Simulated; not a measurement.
# Emission and its phonon sideband

A model of a colour centre with displaced harmonic modes; the modes are chosen for illustration and stand for no material. The left panel shows six vibrations and how strongly an electronic transition excites each, the right one the spectrum that follows at 400 K. The transition without any vibration lies at 5.449 eV (dashed).

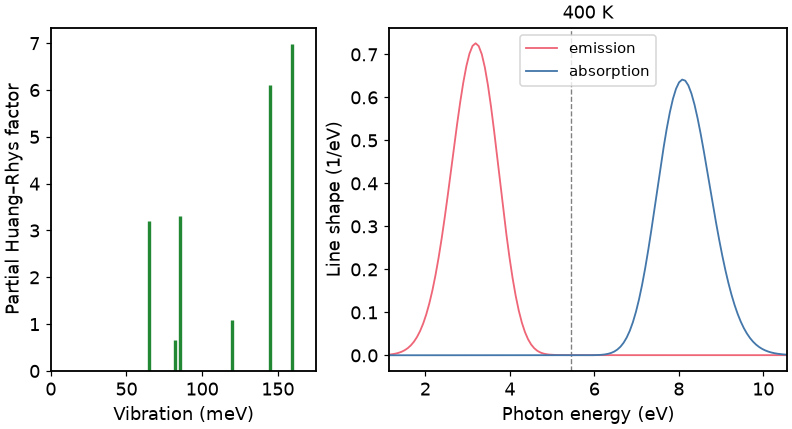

The Huang–Rhys factors add up to 21.31, the mean number of quanta that the transition leaves behind at low temperature. The mode at 159.6 meV carries the largest part of the relaxation energy, which is 2.67 eV in all. At absolute zero the zero-phonon line has a share exp(−21.31) = 5.6 × 10⁻¹⁰ of the line shape, before the factor of the photon energy that emission and absorption add, so the spectrum is all sideband. Emission peaks at 3.189 eV and absorption at 8.080 eV, on either side of the zero-phonon line.

Values given without a source come from calculations.

Cost of the run (sum-sidebands (post-processing)): 0.43 s of wall time on 1 thread of Arm Neoverse N1, shared host.
